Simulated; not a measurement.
**Molecular dynamics, with input and output: AlH5O (part 1 of 3)**

- system: AlH5O
- method: RKS B3LYP-D4/def2-SVP

It belongs to a series of runs on one base structure; here: dynamics from the highest image of the converged band. Figures and captions count atoms from 1; the log counts them from 0 in places.

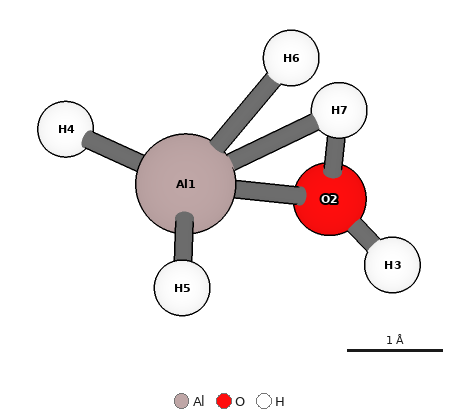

The starting structure (ball-and-stick view, seen at a tilt; atoms are numbered from 1 in the order of the input). Sticks mark near contacts. Bond lengths as drawn: Al–H 1.58 to 1.81 Å, Al–O 1.88 Å and H–O 0.97 to 1.25 Å.

Results in brief

```json
{"quantity": "outcome", "value": "finished"}
{"quantity": "mean temperature over the second half", "value": "1320 K"}
{"quantity": "trajectory", "value": "200 steps, 100 fs"}
{"quantity": "ensemble", "value": "nve"}
{"quantity": "temperature in the input", "value": "300.0 K"}
{"quantity": "time step", "value": "0.5 fs"}
{"quantity": "potential energy (last step)", "value": "−8722.5599 eV"}
{"quantity": "mean-field energy (last step)", "value": "−8722.4794 eV"}
{"quantity": "largest force (length of the vector) (last step)", "value": "1.991 eV/Å"}
{"quantity": "hardware", "value": "1 thread of Arm Neoverse N1, 24 GiB of memory available, shared host"}
{"quantity": "wall time", "value": "5.7 min"}
{"quantity": "peak memory", "value": "0.1 GiB"}
```

So short a trajectory is not equilibrated.

The input
```yaml
crystal:
  periodic: [false, false, false]
  atoms:
    - { symbol: Al, position_ang: [0.011318, 0.235919, -0.000335] }
    - { symbol: O, position_ang: [-0.005028, -0.023488, 1.866495] }
    - { symbol: H, position_ang: [-0.809014, -0.292534, 2.333911] }
    - { symbol: H, position_ang: [1.401075, -0.098511, -0.666785] }
    - { symbol: H, position_ang: [-1.402056, -0.018429, -0.667542] }
    - { symbol: H, position_ang: [0.052756, 1.863374, 0.741402] }
    - { symbol: H, position_ang: [-0.010549, 1.180969, 1.548752] }
basis:
  gaussian: { orbitals: def2-SVP }
hamiltonian:
  xc: b3lyp
  dispersion: d4
md:
  timestep: 0.5
  n_steps: 200
  ensemble: nve
  temperature: 300.0
  initial_velocities: maxwell_boltzmann
  seed: 9501
```

Launch command:
```bash
dft run input.yaml --threads 1 --pin off --max-ram 2048MiB --backend cpu --events-out ev --progress --plain --runs-dir out
```

Output
```
Engine: dft, aarch64-unknown-linux-gnu
Functional definition: B3LYP
  parameter a0 = 0.2
  parameter ax = 0.72
  parameter ac = 0.81
  exchange = (1 - a0 - ax)*slater_x + ax*b88_x + a0*exact_x
  correlation = (1 - ac)*vwn_rpa_c + ac*lyp_c
588 factors; integrals over basis functions are off by at most 2.8e-4 eV
mean field evaluation 1: about -8717.7521 eV, gradient 4.7e1 eV
mean field evaluation 2: about -8708.0521 eV, gradient 8.6e1 eV
mean field evaluation 4: about -8721.7379 eV, gradient 8.5e-1 eV
mean field evaluation 8: about -8721.7397 eV, gradient 3.1e-3 eV
mean field -8721.73967846 eV, -320.5180213760 hartree, gradient 7.0e-5 eV, S^2 0.000000; 0 other end points of the search recorded, 0 dependent functions left out
the calculation of the forces begins
reference -8721.73990563 eV, -320.5180297242 hartree; 13, 13 occupied and 44, 44 virtual orbitals, 588 factors
md step     0: t =     0.00 fs  T =   300.0 K  F+E_penalty+E_count = -8721.86199431 eV  E_kin = 0.193890 eV  conserved = -8721.66810431 eV  (20 SCF iters)
these checks for a lower state are left out or cut short: starts, cluster_reference, orbital_swaps, neighbouring_geometries, increment
588 factors; integrals over basis functions are off by at most 2.8e-4 eV
mean field evaluation 16: about -8721.7354 eV, gradient 2.4e-5 eV
mean field -8721.73535189 eV, -320.5178623773 hartree, gradient 2.8e-5 eV, S^2 0.000000; 0 other end points of the search recorded, 0 dependent functions left out
the calculation of the forces begins
reference -8721.73557940 eV, -320.5178707381 hartree; 13, 13 occupied and 44, 44 virtual orbitals, 588 factors
md step     1: t =     0.50 fs  T =   293.5 K  F+E_penalty+E_count = -8721.85774495 eV  E_kin = 0.189712 eV  conserved = -8721.66803304 eV  (21 SCF iters, 3 dispersion substeps)
[... from here on the SCF iterations and repeated set-up lines of each step are left out, up to the last step ...]
md step     2: t =     1.00 fs  T =   276.8 K  F+E_penalty+E_count = -8721.84678158 eV  E_kin = 0.178924 eV  conserved = -8721.66785782 eV  (21 SCF iters, 3 dispersion substeps)
md step     3: t =     1.50 fs  T =   254.1 K  F+E_penalty+E_count = -8721.83184348 eV  E_kin = 0.164196 eV  conserved = -8721.66764792 eV  (21 SCF iters, 3 dispersion substeps)
md step     4: t =     2.00 fs  T =   230.2 K  F+E_penalty+E_count = -8721.81624094 eV  E_kin = 0.148773 eV  conserved = -8721.66746780 eV  (21 SCF iters, 3 dispersion substeps)
md step     5: t =     2.50 fs  T =   209.6 K  F+E_penalty+E_count = -8721.80282138 eV  E_kin = 0.135459 eV  conserved = -8721.66736204 eV  (21 SCF iters, 3 dispersion substeps)
md step     6: t =     3.00 fs  T =   194.8 K  F+E_penalty+E_count = -8721.79325266 eV  E_kin = 0.125905 eV  conserved = -8721.66734797 eV  (21 SCF iters, 3 dispersion substeps)
md step     7: t =     3.50 fs  T =   186.2 K  F+E_penalty+E_count = -8721.78774981 eV  E_kin = 0.120337 eV  conserved = -8721.66741329 eV  (21 SCF iters, 3 dispersion substeps)
md step     8: t =     4.00 fs  T =   182.2 K  F+E_penalty+E_count = -8721.78528724 eV  E_kin = 0.117771 eV  conserved = -8721.66751657 eV  (21 SCF iters, 3 dispersion substeps)
md step     9: t =     4.50 fs  T =   180.5 K  F+E_penalty+E_count = -8721.78426856 eV  E_kin = 0.116671 eV  conserved = -8721.66759740 eV  (21 SCF iters, 3 dispersion substeps)
md step    10: t =     5.00 fs  T =   179.3 K  F+E_penalty+E_count = -8721.78347446 eV  E_kin = 0.115873 eV  conserved = -8721.66760103 eV  (21 SCF iters, 3 dispersion substeps)
md step    11: t =     5.50 fs  T =   178.5 K  F+E_penalty+E_count = -8721.78288792 eV  E_kin = 0.115374 eV  conserved = -8721.66751424 eV  (22 SCF iters, 3 dispersion substeps)
md step    12: t =     6.00 fs  T =   180.2 K  F+E_penalty+E_count = -8721.78385836 eV  E_kin = 0.116470 eV  conserved = -8721.66738834 eV  (22 SCF iters, 3 dispersion substeps)
md step    13: t =     6.50 fs  T =   187.2 K  F+E_penalty+E_count = -8721.78829510 eV  E_kin = 0.120977 eV  conserved = -8721.66731788 eV  (22 SCF iters, 3 dispersion substeps)
md step    14: t =     7.00 fs  T =   200.9 K  F+E_penalty+E_count = -8721.79724678 eV  E_kin = 0.129873 eV  conserved = -8721.66737358 eV  (22 SCF iters, 3 dispersion substeps)
md step    15: t =     7.50 fs  T =   220.2 K  F+E_penalty+E_count = -8721.80985940 eV  E_kin = 0.142315 eV  conserved = -8721.66754458 eV  (22 SCF iters, 3 dispersion substeps)
md step    16: t =     8.00 fs  T =   241.1 K  F+E_penalty+E_count = -8721.82356164 eV  E_kin = 0.155818 eV  conserved = -8721.66774397 eV  (22 SCF iters, 3 dispersion substeps)
md step    17: t =     8.50 fs  T =   259.2 K  F+E_penalty+E_count = -8721.83537868 eV  E_kin = 0.167503 eV  conserved = -8721.66787569 eV  (22 SCF iters, 3 dispersion substeps)
md step    18: t =     9.00 fs  T =   271.6 K  F+E_penalty+E_count = -8721.84340751 eV  E_kin = 0.175513 eV  conserved = -8721.66789433 eV  (22 SCF iters, 3 dispersion substeps)
md step    19: t =     9.50 fs  T =   278.1 K  F+E_penalty+E_count = -8721.84754848 eV  E_kin = 0.179734 eV  conserved = -8721.66781455 eV  (22 SCF iters, 3 dispersion substeps)
md step    20: t =    10.00 fs  T =   281.1 K  F+E_penalty+E_count = -8721.84932908 eV  E_kin = 0.181648 eV  conserved = -8721.66768081 eV  (22 SCF iters, 3 dispersion substeps)
md step    21: t =    10.50 fs  T =   284.3 K  F+E_penalty+E_count = -8721.85125967 eV  E_kin = 0.183729 eV  conserved = -8721.66753018 eV  (22 SCF iters, 3 dispersion substeps)
md step    22: t =    11.00 fs  T =   292.2 K  F+E_penalty+E_count = -8721.85623454 eV  E_kin = 0.188857 eV  conserved = -8721.66737772 eV  (22 SCF iters, 3 dispersion substeps)
md step    23: t =    11.50 fs  T =   309.4 K  F+E_penalty+E_count = -8721.86718898 eV  E_kin = 0.199956 eV  conserved = -8721.66723317 eV  (22 SCF iters, 3 dispersion substeps)
md step    24: t =    12.00 fs  T =   339.9 K  F+E_penalty+E_count = -8721.88681340 eV  E_kin = 0.219683 eV  conserved = -8721.66713078 eV  (22 SCF iters, 3 dispersion substeps)
md step    25: t =    12.50 fs  T =   386.5 K  F+E_penalty+E_count = -8721.91693597 eV  E_kin = 0.249800 eV  conserved = -8721.66713631 eV  (22 SCF iters, 3 dispersion substeps)
md step    26: t =    13.00 fs  T =   449.1 K  F+E_penalty+E_count = -8721.95754205 eV  E_kin = 0.290246 eV  conserved = -8721.66729645 eV  (22 SCF iters, 3 dispersion substeps)
md step    27: t =    13.50 fs  T =   523.9 K  F+E_penalty+E_count = -8722.00617482 eV  E_kin = 0.338608 eV  conserved = -8721.66756713 eV  (22 SCF iters, 3 dispersion substeps)
md step    28: t =    14.00 fs  T =   604.8 K  F+E_penalty+E_count = -8722.05867661 eV  E_kin = 0.390860 eV  conserved = -8721.66781682 eV  (22 SCF iters, 3 dispersion substeps)
md step    29: t =    14.50 fs  T =   685.8 K  F+E_penalty+E_count = -8722.11115769 eV  E_kin = 0.443228 eV  conserved = -8721.66792974 eV  (22 SCF iters, 3 dispersion substeps)
md step    30: t =    15.00 fs  T =   764.1 K  F+E_penalty+E_count = -8722.16171357 eV  E_kin = 0.493811 eV  conserved = -8721.66790282 eV  (22 SCF iters, 3 dispersion substeps)
md step    31: t =    15.50 fs  T =   839.7 K  F+E_penalty+E_count = -8722.21051947 eV  E_kin = 0.542689 eV  conserved = -8721.66783019 eV  (22 SCF iters, 3 dispersion substeps)
md step    32: t =    16.00 fs  T =   914.0 K  F+E_penalty+E_count = -8722.25851017 eV  E_kin = 0.590709 eV  conserved = -8721.66780081 eV  (22 SCF iters, 3 dispersion substeps)
md step    33: t =    16.50 fs  T =   987.5 K  F+E_penalty+E_count = -8722.30606086 eV  E_kin = 0.638229 eV  conserved = -8721.66783184 eV  (22 SCF iters, 3 dispersion substeps)
md step    34: t =    17.00 fs  T =  1059.5 K  F+E_penalty+E_count = -8722.35265636 eV  E_kin = 0.684769 eV  conserved = -8721.66788751 eV  (22 SCF iters, 3 dispersion substeps)
md step    35: t =    17.50 fs  T =  1128.6 K  F+E_penalty+E_count = -8722.39735248 eV  E_kin = 0.729409 eV  conserved = -8721.66794313 eV  (22 SCF iters, 3 dispersion substeps)
md step    36: t =    18.00 fs  T =  1193.2 K  F+E_penalty+E_count = -8722.43921112 eV  E_kin = 0.771195 eV  conserved = -8721.66801578 eV  (22 SCF iters, 3 dispersion substeps)
md step    37: t =    18.50 fs  T =  1251.8 K  F+E_penalty+E_count = -8722.47716755 eV  E_kin = 0.809034 eV  conserved = -8721.66813396 eV  (22 SCF iters, 3 dispersion substeps)
md step    38: t =    19.00 fs  T =  1301.9 K  F+E_penalty+E_count = -8722.50967338 eV  E_kin = 0.841408 eV  conserved = -8721.66826537 eV  (22 SCF iters, 3 dispersion substeps)
md step    39: t =    19.50 fs  T =  1341.4 K  F+E_penalty+E_count = -8722.53521410 eV  E_kin = 0.866930 eV  conserved = -8721.66828437 eV  (22 SCF iters, 3 dispersion substeps)
md step    40: t =    20.00 fs  T =  1371.1 K  F+E_penalty+E_count = -8722.55417003 eV  E_kin = 0.886116 eV  conserved = -8721.66805385 eV  (21 SCF iters, 3 dispersion substeps)
md step    41: t =    20.50 fs  T =  1397.2 K  F+E_penalty+E_count = -8722.57063416 eV  E_kin = 0.903013 eV  conserved = -8721.66762146 eV  (22 SCF iters, 3 dispersion substeps)
md step    42: t =    21.00 fs  T =  1429.8 K  F+E_penalty+E_count = -8722.59136859 eV  E_kin = 0.924050 eV  conserved = -8721.66731820 eV  (21 SCF iters, 3 dispersion substeps)
md step    43: t =    21.50 fs  T =  1475.1 K  F+E_penalty+E_count = -8722.62081774 eV  E_kin = 0.953328 eV  conserved = -8721.66748996 eV  (21 SCF iters, 3 dispersion substeps)
md step    44: t =    22.00 fs  T =  1529.0 K  F+E_penalty+E_count = -8722.65623451 eV  E_kin = 0.988171 eV  conserved = -8721.66806384 eV  (22 SCF iters, 3 dispersion substeps)
md step    45: t =    22.50 fs  T =  1578.7 K  F+E_penalty+E_count = -8722.68886126 eV  E_kin = 1.020288 eV  conserved = -8721.66857299 eV  (22 SCF iters, 3 dispersion substeps)
md step    46: t =    23.00 fs  T =  1612.4 K  F+E_penalty+E_count = -8722.71074003 eV  E_kin = 1.042093 eV  conserved = -8721.66864665 eV  (22 SCF iters, 3 dispersion substeps)
md step    47: t =    23.50 fs  T =  1627.7 K  F+E_penalty+E_count = -8722.72030774 eV  E_kin = 1.051990 eV  conserved = -8721.66831798 eV  (22 SCF iters, 3 dispersion substeps)
md step    48: t =    24.00 fs  T =  1631.2 K  F+E_penalty+E_count = -8722.72215396 eV  E_kin = 1.054262 eV  conserved = -8721.66789236 eV  (21 SCF iters, 3 dispersion substeps)
md step    49: t =    24.50 fs  T =  1632.2 K  F+E_penalty+E_count = -8722.72254867 eV  E_kin = 1.054901 eV  conserved = -8721.66764784 eV  (21 SCF iters, 3 dispersion substeps)
md step    50: t =    25.00 fs  T =  1636.2 K  F+E_penalty+E_count = -8722.72513067 eV  E_kin = 1.057463 eV  conserved = -8721.66766793 eV  (21 SCF iters, 3 dispersion substeps)
md step    51: t =    25.50 fs  T =  1642.7 K  F+E_penalty+E_count = -8722.72955779 eV  E_kin = 1.061678 eV  conserved = -8721.66787939 eV  (21 SCF iters, 3 dispersion substeps)
md step    52: t =    26.00 fs  T =  1647.0 K  F+E_penalty+E_count = -8722.73262832 eV  E_kin = 1.064452 eV  conserved = -8721.66817653 eV  (22 SCF iters, 3 dispersion substeps)
md step    53: t =    26.50 fs  T =  1642.3 K  F+E_penalty+E_count = -8722.72986392 eV  E_kin = 1.061404 eV  conserved = -8721.66846039 eV  (22 SCF iters, 3 dispersion substeps)
md step    54: t =    27.00 fs  T =  1622.2 K  F+E_penalty+E_count = -8722.71704723 eV  E_kin = 1.048454 eV  conserved = -8721.66859366 eV  (22 SCF iters, 3 dispersion substeps)
md step    55: t =    27.50 fs  T =  1584.5 K  F+E_penalty+E_count = -8722.69247138 eV  E_kin = 1.024065 eV  conserved = -8721.66840672 eV  (22 SCF iters, 3 dispersion substeps)
md step    56: t =    28.00 fs  T =  1534.4 K  F+E_penalty+E_count = -8722.65951435 eV  E_kin = 0.991666 eV  conserved = -8721.66784862 eV  (21 SCF iters, 3 dispersion substeps)
md step    57: t =    28.50 fs  T =  1485.2 K  F+E_penalty+E_count = -8722.62707494 eV  E_kin = 0.959885 eV  conserved = -8721.66719021 eV  (21 SCF iters, 3 dispersion substeps)
md step    58: t =    29.00 fs  T =  1451.7 K  F+E_penalty+E_count = -8722.60518025 eV  E_kin = 0.938235 eV  conserved = -8721.66694491 eV  (22 SCF iters, 3 dispersion substeps)
md step    59: t =    29.50 fs  T =  1439.0 K  F+E_penalty+E_count = -8722.59742176 eV  E_kin = 0.930058 eV  conserved = -8721.66736378 eV  (22 SCF iters, 3 dispersion substeps)
md step    60: t =    30.00 fs  T =  1437.9 K  F+E_penalty+E_count = -8722.59744454 eV  E_kin = 0.929345 eV  conserved = -8721.66809926 eV  (22 SCF iters, 3 dispersion substeps)
md step    61: t =    30.50 fs  T =  1432.0 K  F+E_penalty+E_count = -8722.59404262 eV  E_kin = 0.925486 eV  conserved = -8721.66855711 eV  (22 SCF iters, 3 dispersion substeps)
md step    62: t =    31.00 fs  T =  1410.4 K  F+E_penalty+E_count = -8722.57997220 eV  E_kin = 0.911524 eV  conserved = -8721.66844805 eV  (21 SCF iters, 3 dispersion substeps)
md step    63: t =    31.50 fs  T =  1374.9 K  F+E_penalty+E_count = -8722.55653638 eV  E_kin = 0.888618 eV  conserved = -8721.66791867 eV  (22 SCF iters, 3 dispersion substeps)
md step    64: t =    32.00 fs  T =  1337.2 K  F+E_penalty+E_count = -8722.53158315 eV  E_kin = 0.864243 eV  conserved = -8721.66733977 eV  (22 SCF iters, 3 dispersion substeps)
md step    65: t =    32.50 fs  T =  1310.2 K  F+E_penalty+E_count = -8722.51384904 eV  E_kin = 0.846805 eV  conserved = -8721.66704401 eV  (22 SCF iters, 3 dispersion substeps)
md step    66: t =    33.00 fs  T =  1300.7 K  F+E_penalty+E_count = -8722.50780378 eV  E_kin = 0.840640 eV  conserved = -8721.66716421 eV  (22 SCF iters, 3 dispersion substeps)
md step    67: t =    33.50 fs  T =  1305.9 K  F+E_penalty+E_count = -8722.51162727 eV  E_kin = 0.844009 eV  conserved = -8721.66761819 eV  (22 SCF iters, 3 dispersion substeps)
md step    68: t =    34.00 fs  T =  1315.5 K  F+E_penalty+E_count = -8722.51841753 eV  E_kin = 0.850224 eV  conserved = -8721.66819308 eV  (22 SCF iters, 3 dispersion substeps)
md step    69: t =    34.50 fs  T =  1316.4 K  F+E_penalty+E_count = -8722.51938532 eV  E_kin = 0.850758 eV  conserved = -8721.66862727 eV  (21 SCF iters, 3 dispersion substeps)
md step    70: t =    35.00 fs  T =  1298.7 K  F+E_penalty+E_count = -8722.50799305 eV  E_kin = 0.839322 eV  conserved = -8721.66867142 eV  (22 SCF iters, 3 dispersion substeps)
md step    71: t =    35.50 fs  T =  1262.1 K  F+E_penalty+E_count = -8722.48391366 eV  E_kin = 0.815713 eV  conserved = -8721.66820080 eV  (22 SCF iters, 3 dispersion substeps)
md step    72: t =    36.00 fs  T =  1218.2 K  F+E_penalty+E_count = -8722.45474159 eV  E_kin = 0.787337 eV  conserved = -8721.66740481 eV  (22 SCF iters, 3 dispersion substeps)
md step    73: t =    36.50 fs  T =  1185.1 K  F+E_penalty+E_count = -8722.43276660 eV  E_kin = 0.765951 eV  conserved = -8721.66681519 eV  (22 SCF iters, 3 dispersion substeps)
md step    74: t =    37.00 fs  T =  1175.9 K  F+E_penalty+E_count = -8722.42691262 eV  E_kin = 0.760015 eV  conserved = -8721.66689723 eV  (22 SCF iters, 3 dispersion substeps)
md step    75: t =    37.50 fs  T =  1189.0 K  F+E_penalty+E_count = -8722.43598717 eV  E_kin = 0.768439 eV  conserved = -8721.66754854 eV  (22 SCF iters, 3 dispersion substeps)
md step    76: t =    38.00 fs  T =  1209.9 K  F+E_penalty+E_count = -8722.45016544 eV  E_kin = 0.781951 eV  conserved = -8721.66821445 eV  (22 SCF iters, 3 dispersion substeps)
md step    77: t =    38.50 fs  T =  1223.4 K  F+E_penalty+E_count = -8722.45912693 eV  E_kin = 0.790678 eV  conserved = -8721.66844849 eV  (22 SCF iters, 3 dispersion substeps)
md step    78: t =    39.00 fs  T =  1223.5 K  F+E_penalty+E_count = -8722.45895912 eV  E_kin = 0.790768 eV  conserved = -8721.66819124 eV  (22 SCF iters, 3 dispersion substeps)
md step    79: t =    39.50 fs  T =  1215.7 K  F+E_penalty+E_count = -8722.45337971 eV  E_kin = 0.785720 eV  conserved = -8721.66766004 eV  (22 SCF iters, 3 dispersion substeps)
md step    80: t =    40.00 fs  T =  1212.0 K  F+E_penalty+E_count = -8722.45047608 eV  E_kin = 0.783313 eV  conserved = -8721.66716294 eV  (22 SCF iters, 3 dispersion substeps)
md step    81: t =    40.50 fs  T =  1223.7 K  F+E_penalty+E_count = -8722.45783839 eV  E_kin = 0.790867 eV  conserved = -8721.66697092 eV  (22 SCF iters, 3 dispersion substeps)
md step    82: t =    41.00 fs  T =  1255.0 K  F+E_penalty+E_count = -8722.47835147 eV  E_kin = 0.811135 eV  conserved = -8721.66721651 eV  (22 SCF iters, 3 dispersion substeps)
md step    83: t =    41.50 fs  T =  1300.3 K  F+E_penalty+E_count = -8722.50819696 eV  E_kin = 0.840375 eV  conserved = -8721.66782153 eV  (22 SCF iters, 3 dispersion substeps)
md step    84: t =    42.00 fs  T =  1345.4 K  F+E_penalty+E_count = -8722.53803794 eV  E_kin = 0.869531 eV  conserved = -8721.66850694 eV  (21 SCF iters, 3 dispersion substeps)
md step    85: t =    42.50 fs  T =  1374.7 K  F+E_penalty+E_count = -8722.55734997 eV  E_kin = 0.888448 eV  conserved = -8721.66890188 eV  (21 SCF iters, 3 dispersion substeps)
md step    86: t =    43.00 fs  T =  1379.4 K  F+E_penalty+E_count = -8722.56022160 eV  E_kin = 0.891494 eV  conserved = -8721.66872777 eV  (21 SCF iters, 3 dispersion substeps)
md step    87: t =    43.50 fs  T =  1364.0 K  F+E_penalty+E_count = -8722.54954700 eV  E_kin = 0.881523 eV  conserved = -8721.66802364 eV  (20 SCF iters, 3 dispersion substeps)
md step    88: t =    44.00 fs  T =  1344.4 K  F+E_penalty+E_count = -8722.53615099 eV  E_kin = 0.868897 eV  conserved = -8721.66725431 eV  (21 SCF iters, 3 dispersion substeps)
md step    89: t =    44.50 fs  T =  1337.8 K  F+E_penalty+E_count = -8722.53164777 eV  E_kin = 0.864641 eV  conserved = -8721.66700692 eV  (21 SCF iters, 3 dispersion substeps)
md step    90: t =    45.00 fs  T =  1349.8 K  F+E_penalty+E_count = -8722.53981710 eV  E_kin = 0.872401 eV  conserved = -8721.66741584 eV  (21 SCF iters, 3 dispersion substeps)
md step    91: t =    45.50 fs  T =  1371.7 K  F+E_penalty+E_count = -8722.55459213 eV  E_kin = 0.886539 eV  conserved = -8721.66805267 eV  (21 SCF iters, 3 dispersion substeps)
md step    92: t =    46.00 fs  T =  1389.1 K  F+E_penalty+E_count = -8722.56619904 eV  E_kin = 0.897771 eV  conserved = -8721.66842763 eV  (21 SCF iters, 3 dispersion substeps)
md step    93: t =    46.50 fs  T =  1392.8 K  F+E_penalty+E_count = -8722.56855498 eV  E_kin = 0.900175 eV  conserved = -8721.66837998 eV  (21 SCF iters, 3 dispersion substeps)
md step    94: t =    47.00 fs  T =  1383.3 K  F+E_penalty+E_count = -8722.56207613 eV  E_kin = 0.894051 eV  conserved = -8721.66802494 eV  (21 SCF iters, 3 dispersion substeps)
md step    95: t =    47.50 fs  T =  1368.7 K  F+E_penalty+E_count = -8722.55215684 eV  E_kin = 0.884597 eV  conserved = -8721.66755981 eV  (21 SCF iters, 3 dispersion substeps)
md step    96: t =    48.00 fs  T =  1359.8 K  F+E_penalty+E_count = -8722.54604529 eV  E_kin = 0.878865 eV  conserved = -8721.66718029 eV  (21 SCF iters, 3 dispersion substeps)
md step    97: t =    48.50 fs  T =  1365.6 K  F+E_penalty+E_count = -8722.54964194 eV  E_kin = 0.882571 eV  conserved = -8721.66707122 eV  (21 SCF iters, 3 dispersion substeps)
md step    98: t =    49.00 fs  T =  1388.3 K  F+E_penalty+E_count = -8722.56459716 eV  E_kin = 0.897247 eV  conserved = -8721.66735018 eV  (21 SCF iters, 3 dispersion substeps)
```
